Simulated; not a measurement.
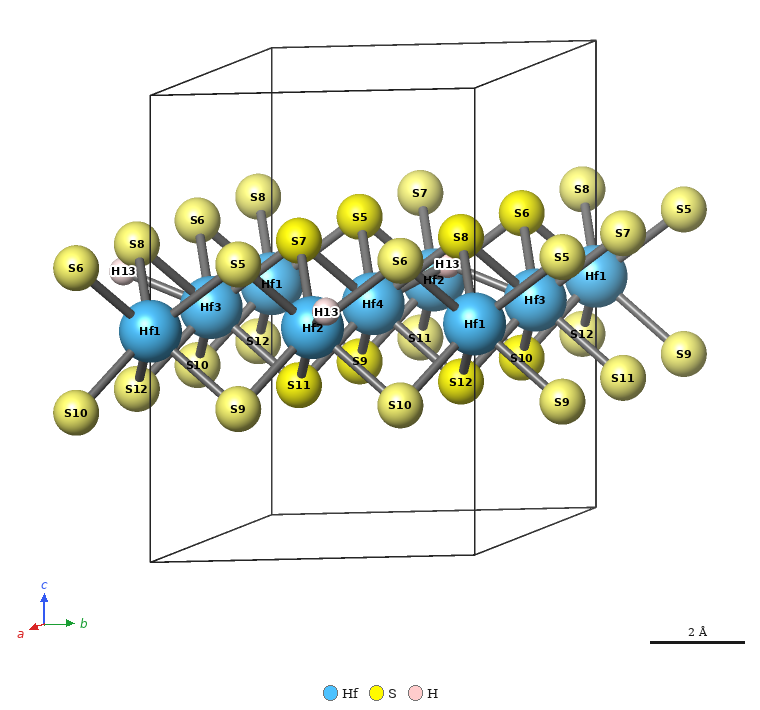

*The starting structure (ball-and-stick view of the cell of the calculation, with the vacuum cut short, seen slightly off an axis; neighbours outside the cell are drawn fainter; atoms are numbered from 1 in the order of the input). An atom can appear more than once, as a periodic image.*

Geometry relaxation, with input and output: Hf4HS8 (part 1 of 3)

The run: geometry relaxation of Hf4HS8 (slab, 13 atoms in the cell). Method and program: DFT PBE+D3(BJ), scalar-relativistic, plane waves, PAW, PAW set soft_1, spin-polarised.

The input holds or restrains some coordinates. Forces given for the steps count only the free coordinates. Figures and captions count atoms from 1; the log counts them from 0 in places.

**Log**
```
Engine: dft, x86_64-unknown-linux-gnu
Pseudopotentials: kind: paw
Pseudopotential: Hf, paw, valence charge 26, recommended cutoff 420 eV (normal), [file]
Pseudopotential: S, paw, valence charge 6, recommended cutoff 420 eV (normal), [file]
Pseudopotential: H, paw, valence charge 1, recommended cutoff 420 eV (normal), [file]
Functional definition: PBE
  parameter kappa = 0.804
  parameter beta = 0.06672455060314922
  exchange = pbe_x(kappa = kappa, mu = beta*pi^2/3)
  correlation = pbe_c(beta = beta)
Crystal: 13 atoms, lattice volume = 796.832 Å³
Basis set: ecut = 420 eV, 15537 PW (Γ), exchange–correlation on 96×96×250 points (8 copies of the dense FFT grid, shifted against one another)
Bands: 93, of which v1, the nominal top of the filled ones, is band 77 counted from 1 (76 counted from 0)
Symmetry: 6 space group operations
k-points: 7 of 36 (time reversal used)
Non-local potential: Hf, projectors of the file, l = 0: 3, l = 1: 2, l = 2: 2, l = 3: 3
Non-local potential: S, projectors of the file, l = 0: 2, l = 1: 2, l = 2: 1
Non-local potential: H, projectors of the file, l = 0: 2, l = 1: 1
PAW form: soft (Blöchl's): semilocal exchange-correlation on the pseudo side does not see the compensation charge
PAW one-centre angular grid: Hf, 590 points (default); XC on 64 Gauss nodes
PAW one-centre angular grid: S, 110 points (default); XC on 64 Gauss nodes
PAW one-centre angular grid: H, 110 points (default); XC on 64 Gauss nodes
Initial density: superposition of atomic densities (neutral atoms: chi_scale 0, normalization atom)
Starting moments: Σ|m| = 1 μB on 1 of 13 sites
Initial wavefunctions: pseudopotential atomic-orbital guess
Functional: x = pbe(κ = 0.804, μ = 0.2195149727645171), c = pbe(β = 0.06672455060314922)
SCF iter   1: F=—  HF=-70142.162207 eV  |F-HF|=—  |Δ(HF+E_count)|=         —  Δρ=1.54e-2 (↑1.53e-2 ↓1.54e-2)  dr2=1.19e1  dr2_m=9.95e-2  M=0.942 μB ∫|m|=0.956 μB  β_m=0.30  ethr=3.10e-3  p=0.000 e·Å  D=2.97e-6 V/Å  ΔV_dip=-0.00 eV  dr2_dipole=2.20e-2  V_vac-E_F(+/−)=7.70/7.70 eV  ⟨swp⟩=7.7  Hψ=5858  notcnv=0  defer=35
efield: sawtooth ramp at fractional position 0.7788 (placed from the atoms, in the widest stretch of the axis that holds none; the zero of the levels goes with the place), width 0.0400; the density the first Hamiltonian is built on has a dipole p = 0.000 e·Å; the dipole correction subtracts the counter field D = 2.97e-6 V/Å, which shifts the + side's vacuum level by -0.00 eV against the − side's; the planar-averaged density in the ramp window peaks in size at 3.8e-6 e/Å³
preconditioner: auto → Resta (q_TF=auto, 2.072 Å⁻¹)  ε∞=2.6  [insulator: Δε(μ)=0.090 eV  Ē_g=11.466 eV  σ=0.050 eV  W_gap=0.52  n_scr=126 (ndim 8)  ℏωp=14.5 eV  f_vac=0.647  D(μ)=0.92/eV (n_scr^D=2)  ε∞_Penn≈2.6  vacuum switching on, ρ_ref=9.5e-3 e/Å³]
spin=Collinear: Resta preconditioning applied to the charge; magnetization (m = ρ↑ − ρ↓) channel mixes plain (no charge-response kernel on spin).
SCF iter   2: F=—  HF=-70139.833697 eV  |F-HF|=—  |Δ(HF+E_count)|=    2.33e0  Δρ=9.88e-3 (↑8.65e-3 ↓9.88e-3)  dr2=2.99e0  dr2_m=1.05e-1  M=0.634 μB ∫|m|=0.673 μB  β_m=0.30  ethr=3.10e-3  p=0.053 e·Å  D=1.20e-2 V/Å  ΔV_dip=-0.22 eV  dr2_dipole=5.05e-5  V_vac-E_F(+/−)=7.46/7.68 eV  ⟨swp⟩=3.0  Hψ=2023  notcnv=0  defer=169  κ⁻¹=1.0e0(r=1)
SCF iter   3: F=—  HF=-70139.347395 eV  |F-HF|=—  |Δ(HF+E_count)|=   4.86e-1  Δρ=6.18e-3 (↑5.01e-3 ↓6.18e-3)  dr2=6.17e-1  dr2_m=8.29e-2  M=0.611 μB ∫|m|=0.640 μB  β_m=0.30  ethr=1.96e-3  p=0.049 e·Å  D=1.10e-2 V/Å  ΔV_dip=-0.21 eV  dr2_dipole=2.42e-5  V_vac-E_F(+/−)=7.06/7.27 eV  ⟨swp⟩=2.4  Hψ=1946  notcnv=0  defer=169  κ⁻¹=6.3e-2(r=2)
SCF iter   4: F=—  HF=-70139.350394 eV  |F-HF|=—  |Δ(HF+E_count)|=   3.00e-3  Δρ=3.53e-3 (↑3.20e-3 ↓3.53e-3)  dr2=9.43e-2  dr2_m=5.38e-2  M=0.607 μB ∫|m|=0.630 μB  β_m=0.30  ethr=4.03e-4  p=0.052 e·Å  D=1.17e-2 V/Å  ΔV_dip=-0.22 eV  dr2_dipole=5.05e-9  V_vac-E_F(+/−)=6.73/6.95 eV  ⟨swp⟩=3.5  Hψ=2496  notcnv=0  defer=169  κ⁻¹=6.5e-3(r=3)
SCF iter   5: F=—  HF=-70139.397829 eV  |F-HF|=—  |Δ(HF+E_count)|=   4.74e-2  Δρ=2.53e-3 (↑2.43e-3 ↓2.53e-3)  dr2=3.01e-2  dr2_m=3.59e-2  M=0.586 μB ∫|m|=0.608 μB  β_m=0.30  ethr=6.17e-5  p=0.051 e·Å  D=1.17e-2 V/Å  ΔV_dip=-0.22 eV  dr2_dipole=5.10e-6  V_vac-E_F(+/−)=6.65/6.87 eV  ⟨swp⟩=2.8  Hψ=2280  notcnv=0  defer=169  κ⁻¹=2.7e-3(r=4)
SCF iter   6: F=—  HF=-70139.424090 eV  |F-HF|=—  |Δ(HF+E_count)|=   2.63e-2  Δρ=1.81e-3 (↑1.81e-3 ↓1.78e-3)  dr2=1.52e-3  dr2_m=2.31e-2  M=0.555 μB ∫|m|=0.578 μB  β_m=0.30  ethr=1.97e-5  p=0.053 e·Å  D=1.20e-2 V/Å  ΔV_dip=-0.22 eV  dr2_dipole=3.06e-6  V_vac-E_F(+/−)=6.61/6.83 eV  ⟨swp⟩=2.4  Hψ=2135  notcnv=0  defer=167  κ⁻¹=5.0e-5(r=5)
SCF iter   7: F=—  HF=-70139.440100 eV  |F-HF|=—  |Δ(HF+E_count)|=   1.60e-2  Δρ=1.47e-3 (↑1.43e-3 ↓1.47e-3)  dr2=2.53e-4  dr2_m=1.52e-2  M=0.518 μB ∫|m|=0.541 μB  β_m=0.30  ethr=9.94e-7  p=0.054 e·Å  D=1.23e-2 V/Å  ΔV_dip=-0.23 eV  dr2_dipole=4.52e-7  V_vac-E_F(+/−)=6.59/6.82 eV  ⟨swp⟩=3.0  Hψ=2734  notcnv=0  defer=167  κ⁻¹=8.1e-6(r=6)
SCF iter   8: F=—  HF=-70139.450432 eV  |F-HF|=—  |Δ(HF+E_count)|=   1.03e-2  Δρ=1.22e-3 (↑1.17e-3 ↓1.22e-3)  dr2=1.68e-4  dr2_m=1.04e-2  M=0.474 μB ∫|m|=0.499 μB  β_m=1.20  ethr=1.65e-7  p=0.054 e·Å  D=1.22e-2 V/Å  ΔV_dip=-0.23 eV  dr2_dipole=8.91e-6  V_vac-E_F(+/−)=6.59/6.81 eV  ⟨swp⟩=3.5  Hψ=2593  notcnv=0  defer=167
Mixer restart at iter 8: flushing history
spin-set hold released at iteration 8 (site moments contracting): the magnetisation degrees of freedom join the quasi-Newton model from the next iteration; the mixer history was flushed
SCF iter   9: F=—  HF=-70139.469328 eV  |F-HF|=—  |Δ(HF+E_count)|=   1.89e-2  Δρ=5.75e-4 (↑5.59e-4 ↓5.75e-4)  dr2=5.91e-4  dr2_m=2.26e-3  M=0.278 μB ∫|m|=0.313 μB  β_m=0.71  ethr=1.10e-7  p=0.055 e·Å  D=1.25e-2 V/Å  ΔV_dip=-0.23 eV  dr2_dipole=3.61e-5  V_vac-E_F(+/−)=6.58/6.81 eV  ⟨swp⟩=5.1  Hψ=3661  notcnv=0  defer=167  κ⁻¹=1.0e0(r=1)
density mixer auto → broyden: no gap read (density of states about μ 0.77 of a free-electron gas's, 126 screened modes)
SCF iter  10: F=—  HF=-70139.475052 eV  |F-HF|=—  |Δ(HF+E_count)|=   5.72e-3  Δρ=5.14e-4 (↑5.14e-4 ↓4.68e-4)  dr2=1.91e-4  dr2_m=1.72e-3  M=0.136 μB ∫|m|=0.171 μB  β_m=0.47  ethr=1.10e-7  p=0.057 e·Å  D=1.30e-2 V/Å  ΔV_dip=-0.24 eV  dr2_dipole=9.63e-7  V_vac-E_F(+/−)=6.57/6.82 eV  ⟨swp⟩=4.1  Hψ=3421  notcnv=0  defer=160  κ⁻¹=8.1e-2(r=2)
SCF iter  11: F=—  HF=-70139.478995 eV  |F-HF|=—  |Δ(HF+E_count)|=   3.94e-3  Δρ=3.66e-4 (↑3.66e-4 ↓3.21e-4)  dr2=7.30e-5  dr2_m=8.45e-4  M=0.069 μB ∫|m|=0.095 μB  β_m=1.20  ethr=1.10e-7  p=0.057 e·Å  D=1.29e-2 V/Å  ΔV_dip=-0.24 eV  dr2_dipole=9.55e-7  V_vac-E_F(+/−)=6.58/6.82 eV  ⟨swp⟩=3.8  Hψ=2949  notcnv=0  defer=160  κ⁻¹=3.7e-2(r=3)
SCF iter  12: F=—  HF=-70139.481670 eV  |F-HF|=—  |Δ(HF+E_count)|=   2.67e-3  Δρ=7.35e-5 (↑7.35e-5 ↓6.73e-5)  dr2=4.85e-5  dr2_m=3.19e-5  M=-0.017 μB ∫|m|=0.020 μB  β_m=1.20  ethr=4.77e-8  p=0.058 e·Å  D=1.31e-2 V/Å  ΔV_dip=-0.24 eV  dr2_dipole=6.29e-6  V_vac-E_F(+/−)=6.59/6.83 eV  ⟨swp⟩=4.8  Hψ=3721  notcnv=0  defer=160  κ⁻¹=1.1e-2(r=4)
SCF iter  13: F=—  HF=-70139.481712 eV  |F-HF|=—  |Δ(HF+E_count)|=   4.17e-5  Δρ=2.72e-5 (↑2.72e-5 ↓2.11e-5)  dr2=3.85e-6  dr2_m=3.32e-6  M=0.004 μB ∫|m|=0.005 μB  β_m=0.30  ethr=1.02e-8  p=0.057 e·Å  D=1.29e-2 V/Å  ΔV_dip=-0.24 eV  dr2_dipole=1.04e-7  V_vac-E_F(+/−)=6.59/6.83 eV  ⟨swp⟩=14.4  Hψ=8263  notcnv=0  κ⁻¹=2.0e-3(r=5)
SCF iter  14: F=—  HF=-70139.481727 eV  |F-HF|=—  |Δ(HF+E_count)|=   1.52e-5  Δρ=8.91e-6 (↑8.91e-6 ↓8.74e-6)  dr2=9.76e-7  dr2_m=2.76e-7  M=-0.001 μB ∫|m|=0.002 μB  β_m=0.30  ethr=2.52e-9  p=0.057 e·Å  D=1.30e-2 V/Å  ΔV_dip=-0.24 eV  dr2_dipole=5.00e-9  V_vac-E_F(+/−)=6.59/6.83 eV  ⟨swp⟩=7.1  Hψ=5308  notcnv=0  κ⁻¹=3.7e-5(r=6)
SCF iter  15: F=—  HF=-70139.481729 eV  |F-HF|=—  |Δ(HF+E_count)|=   2.45e-6  Δρ=4.47e-6 (↑3.91e-6 ↓4.47e-6)  dr2=1.20e-7  dr2_m=1.02e-7  M=-0.001 μB ∫|m|=0.001 μB  β_m=0.83  ethr=6.38e-10  p=0.057 e·Å  D=1.29e-2 V/Å  ΔV_dip=-0.24 eV  dr2_dipole=3.88e-10  V_vac-E_F(+/−)=6.59/6.83 eV  ⟨swp⟩=5.4  Hψ=4770  notcnv=0  κ⁻¹=7.6e-6(r=7)
SCF iter  16: F=—  HF=-70139.481730 eV  |F-HF|=—  |Δ(HF+E_count)|=   5.62e-7  Δρ=2.34e-6 (↑2.34e-6 ↓2.16e-6)  dr2=1.68e-8  dr2_m=3.37e-8  M=-0.000 μB ∫|m|=0.000 μB  β_m=0.30  ethr=7.87e-11  p=0.057 e·Å  D=1.29e-2 V/Å  ΔV_dip=-0.24 eV  dr2_dipole=6.89e-10  V_vac-E_F(+/−)=6.59/6.83 eV  ⟨swp⟩=3.5  Hψ=3651  notcnv=0  κ⁻¹=3.4e-6(r=8)
SCF iter  17: F=-70139.481730 eV  HF=-70139.481730 eV  |F-HF|=3.68e-8  |Δ(HF+E_count)|=   4.23e-8  Δρ=6.79e-7 (↑6.79e-7 ↓5.60e-7)  dr2=4.56e-9  dr2_m=1.76e-9  M=0.000 μB ∫|m|=0.000 μB  ethr=1.10e-11  p=0.057 e·Å  D=1.29e-2 V/Å  ΔV_dip=-0.24 eV  dr2_dipole=1.97e-12  V_vac-E_F(+/−)=6.59/6.83 eV  ⟨swp⟩=3.4  Hψ=2647  notcnv=0
WARN: the starting moments were not kept: the SCF closed with an absolute magnetisation of 1.6e-4 μB, where they sum to 1 μB in size (1 site). That is at most 0.1 of that sum. Measured as dr2_m measures the in/out step, that magnetisation stands 2.0e-9 eV from none, at or under the dr2_threshold of 1.6e-5 eV: it is no larger than a step whose dr2_m would equal this threshold. The system may hold no moment; this SCF shows only that its start led to no more than that. To try another start: raise the starting moments (crystal.atoms[].spin, magnetization.per_species, magnetization.initial_magnetization, or on a non-collinear deck that types none of these the spinor_matrix: blocks that start its atoms; where the total moment is fixed, keep their sum and leave initial_magnetization as it is; typed ones take the place of any that the run laid by itself, positive ones on a crystal's lanthanoids without a Hubbard term where scf.initial_density.shell_occupations: [] is typed) or, if the notice of its spin-set hold's release reads "site moments contracting" or "site moments show no strong build", lengthen the hold (scf.mixing.spin_hold: { on: { confirm: 4 } }). Each may lead to a state that holds a moment. A second SCF, from the converged charge density, with the starting moments and any scf.initial_density.shell_occupations laid on it anew, would have followed, and was not run: the deck does not ask for one (magnetization.retry_lost_moments is false, the default). To let it run, set magnetization.retry_lost_moments: true and run the deck again, where that key's refused combinations let it; where memory then withholds it, that run's warning says so.
SCF 1 converged in 17 iterations: F = -70139.481730 eV  dr2 = 4.56e-9
  greatest PAW one-centre occupation: 0.999 electrons in one spin orbital (limit 2), on the Hf atom at site 0 (counted from 0), in its partial waves of l = 0
relax step   1: F+E_penalty+E_count = -70139.48172976 eV  Δ(F+E_penalty+E_count) = +0.000e0 eV  max|allowed force component| = 1.933e-1 eV/Å  Δτ_max = 0.0000 Å  (17 SCF iters, dr2 threshold 1.56e-5 eV, accepted)
Initial density: handed on by an earlier stage of this run
Starting moments: Σ|m| = 1 μB on 1 of 13 sites; this step starts from the density that it was given
Initial wavefunctions: those handed on with the density
iter 1 solved again at ethr=1.69e-4 eV; its pass at ethr=3.10e-3 eV (dr2=2.58e-1 eV) is discarded
```

A run of the PBE+D3(BJ) relaxation behind this (13 atoms in its input) needed 2.4 min (wall time) on 2 threads of AMD EPYC 9R45 (Zen 5), with a peak memory of 1.7 GiB. Command: `dft run input.yaml --threads 2 --pin off --max-ram 6144MiB --backend cpu --events-out ev --progress --plain --runs-dir out`. The host was shared with other jobs. The program was a development build.
